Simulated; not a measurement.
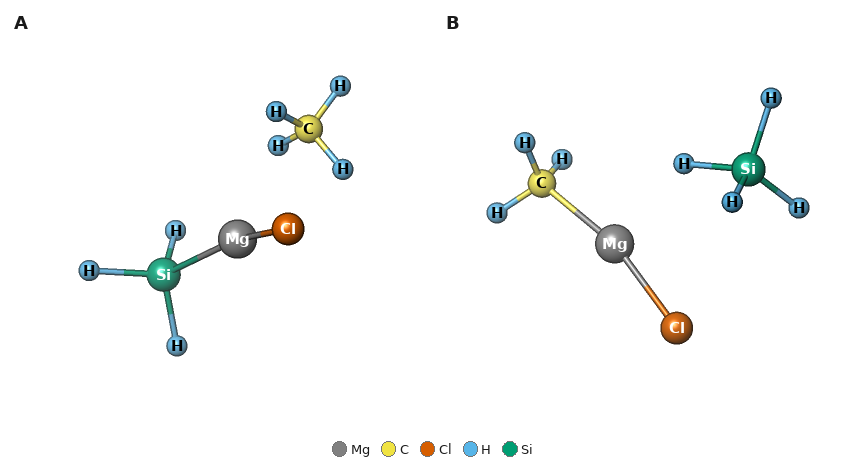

2 stationary structures of one formula. Geometries: PBE0-D4/def2-TZVP. Electronic energies: CCSD(T)/CBS (MP2 limit from def2-TZVPP and def2-QZVPP plus CCSD(T) − MP2), without zero-point energy. Each is one conformer, not always the lowest.

### Rank them by energy, lowest first.

A is lowest (a saddle point of order 1); B lies 35.1 kJ/mol above it (a minimum).

Give E(B) − E(A) in kJ/mol at these levels too: B3LYP-D4/6-31G; RHF-CCSD(T) (frozen core)/def2-SVP; PBE0-D4/def2-TZVPP; ωB97X-V/def2-TZVPP; RHF-CCSD(T) (frozen core)/def2-TZVPP; direct RPA on PBE orbitals (frozen core)/def2-TZVPP; PBE0-D4/def2-SVP; BLYP-D4/def2-TZVPP.

| level | E(B) − E(A) (kJ/mol) |
| --- | --- |
| B3LYP-D4/6-31G | +65.2 |
| RHF-CCSD(T) (frozen core)/def2-SVP | +44.9 |
| PBE0-D4/def2-TZVPP | +46.6 |
| ωB97X-V/def2-TZVPP | +38.5 |
| RHF-CCSD(T) (frozen core)/def2-TZVPP | +35.8 |
| direct RPA on PBE orbitals (frozen core)/def2-TZVPP | +32.9 |
| PBE0-D4/def2-SVP | +51.6 |
| BLYP-D4/def2-TZVPP | +33.0 |

Timing: 16 of the runs behind this (inputs of 11 atoms) took 1.7 s to 2.8 min of wall time each (median 6.5 s), on 4 threads of Intel Xeon at 2.5 GHz. The hosts were shared, and the program was a development build.
